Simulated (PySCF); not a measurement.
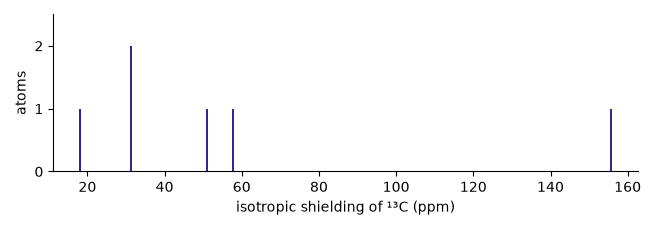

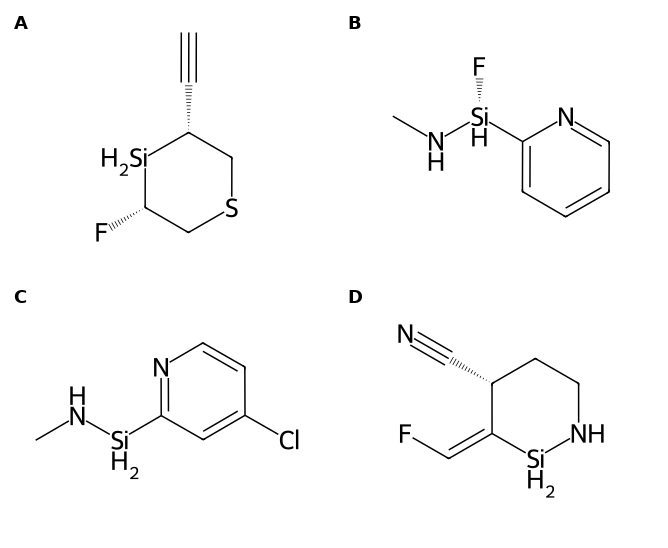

The sticks are computed shieldings of one of the molecules, for one fixed geometry (GFN2-xTB) with near-equal lines merged to their mean. Low shielding means a high chemical shift. Method: GIAO PBE0/pcSseg-1 NMR shielding, non-relativistic, gas phase (PySCF 2.14.0).

**Which molecule gives this pattern?**

C, `CN[SiH2]c1cc(Cl)ccn1`. Its 6 C atoms give lines at 18.0, 31.4 (2 atoms), 51.1, 57.8, 155.7 ppm.

The geometry is semi-empirical. Around Si such bond lengths and angles can be off by a tenth of an ångström or more and by several degrees, and values that hang on the shape move with them.

Run times: 4 timed runs behind this (PBE0/pcSseg-1 NMR shielding; inputs of 18 to 19 atoms) needed 83 to 94 s of wall time each, on one thread of Arm Neoverse N1. The hosts were shared with other jobs, which can slow a run.
